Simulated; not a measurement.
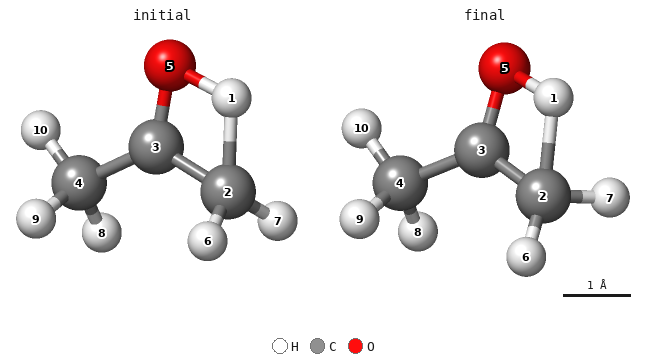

The structure of C3H6O (coarse preliminary run) before (left) and after (right) a saddle-point search, at one scale.

Style: ball-and-stick. Shown at a tilt.

The reaction that was planned forms H1–O5 and breaks H1–C2 (atoms numbered from 1 in input order).

Method: RKS PBE0-D4/def2-SVP.

Input file:
```yaml
crystal:
  periodic: [false, false, false]
  atoms:
    - {symbol: H, position_ang: [-0.090382, 1.434626, -1.158230]}
    - {symbol: C, position_ang: [0.850685, 1.098388, -0.161848]}
    - {symbol: C, position_ang: [-0.237651, 0.109823, -0.297936]}
    - {symbol: C, position_ang: [-0.546957, -1.119321, 0.475245]}
    - {symbol: O, position_ang: [-0.948745, 0.500849, -1.243795]}
    - {symbol: H, position_ang: [1.002055, 1.526377, 0.841397]}
    - {symbol: H, position_ang: [1.804882, 0.703600, -0.551233]}
    - {symbol: H, position_ang: [0.340881, -1.770031, 0.523059]}
    - {symbol: H, position_ang: [-0.768883, -0.822656, 1.515908]}
    - {symbol: H, position_ang: [-1.405885, -1.661655, 0.057333]}
basis:
  gaussian: {orbitals: def2-SVP}
hamiltonian: {xc: pbe0, dispersion: d4}
saddle:
  f_tol: 0.04
  max_steps: 70
  order_check: false
  mode_guess:
    - [-1.3421, -0.4963, -0.7734]
    - [0.6669, -0.2383, 0.7061]
    - [0.0000, 0.0000, 0.0000]
    - [0.0000, 0.0000, 0.0000]
    - [0.6752, 0.7345, 0.0673]
    - [0.0000, 0.0000, 0.0000]
    - [0.0000, 0.0000, 0.0000]
    - [0.0000, 0.0000, 0.0000]
    - [0.0000, 0.0000, 0.0000]
    - [0.0000, 0.0000, 0.0000]
```

> Summarise the run.

The largest move after the best rigid fit is that of H7, 0.47 Å. By element the largest moves are H 0.47 Å, O 0.30 Å, C 0.14 Å. Near-neighbour distances that change, for instance: H1–C2 1.411 → 1.482 Å, C2–C3 1.477 → 1.421 Å, C3–O5 1.246 → 1.279 Å, C2–H6 1.101 → 1.095 Å. Bond angles that change, for instance: C3–C2–H6 116.5° → 122.4°, H6–C2–H7 110.0° → 113.3°, C2–C3–O5 106.3° → 108.9°. The search converged after 15 steps with a largest force component of 0.0044 eV/Å and a curvature of −27.77 eV/Å² along the mode that it followed. The run took roughly 2.1 core-minutes on a shared host.
